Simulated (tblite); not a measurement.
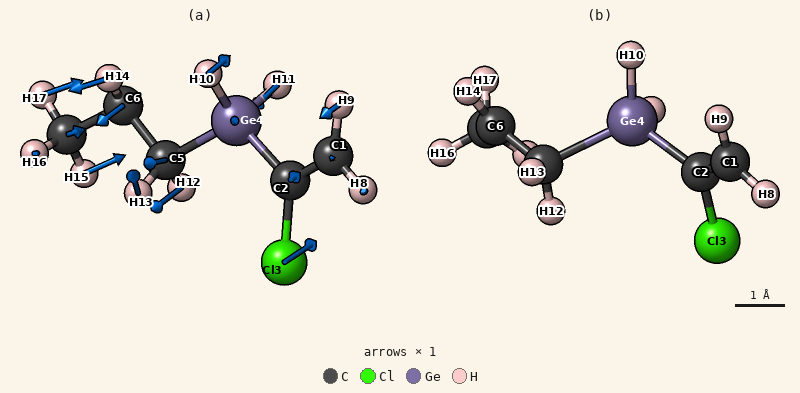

The structure of C$_{5}$H$_{10}$ClGe (multiplicity 2) before (left) and after (right) a relaxation, at one scale. The blue arrows give the displacements, at their true length.

A ball-and-stick model, seen at a tilt.

The calculation used tblite 0.8.0, GFN2-xTB geometry optimisation, gas phase. 

> Summarise the run.

The largest move after the best rigid fit is that of an H atom, 1.45 Å. Largest moves by element: H 1.45 Å, Cl 1.31 Å, C 0.92 Å, Ge 0.21 Å. Some distances before and after: C–Ge 1.919 → 2.059 Å, C–C 1.513 → 1.445 Å, Ge–H 1.563 → 1.512 Å, C–H 1.130 → 1.091 Å. Bond angles that change, for instance: C–C–C 107.8° → 121.9°, C–C–H 106.1° → 119.5°, Cl–C–Ge 122.0° → 111.2°. Among other motions, groups turn about C–Ge by about 60°. The energy falls by 0.935 eV in 120 geometry steps.

Time and hardware: the GFN2-xTB geometry optimisation behind this (17 atoms in its input) needed 1 s of wall time on one thread of Arm Neoverse V1, with a peak memory of 0.18 GiB. The host was shared with other jobs, which can slow a run.
